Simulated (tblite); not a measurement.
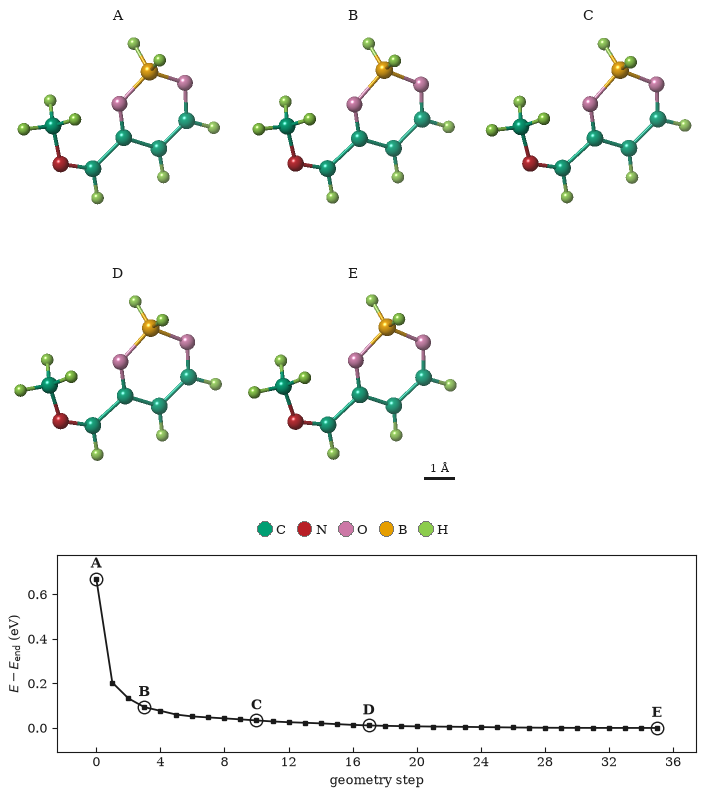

Frames of a relaxation of C5H8BNO2, marked on the history of the run. Style: ball-and-stick. Shown at a tilt.

The calculation used tblite, GFN2-xTB geometry optimisation, gas phase. 

What happens along the run?

Answer. After 35 geometry steps the energy has fallen by 0.671 eV. An H atom moves most after the best rigid fit: 0.23 Å. Largest moves by element: H 0.23 Å, C 0.18 Å, O 0.15 Å, B 0.13 Å, N 0.02 Å. Among the contacts that change: C–O 1.376 → 1.261 Å, B–O 1.471 → 1.544 Å, C–C 1.325 → 1.387 Å, C–C 1.459 → 1.404 Å. Among the angles between lasting bonds that change: H–B–H 107.7° → 115.8°, H–C–H 112.8° → 106.5°, H–C–H 104.2° → 109.7°. The run took 0.18 s on 1 thread of Arm Neoverse V2, with other jobs on the host. From step 0 to 3: an O atom moves most (0.08 Å), energy −0.577 eV. From step 3 to 10: H atoms move most (0.07 Å), energy −0.060 eV. From step 10 to 17: an H atom moves most (0.11 Å), energy −0.023 eV. From step 17 to 35: an H atom moves most (0.07 Å), energy −0.011 eV.
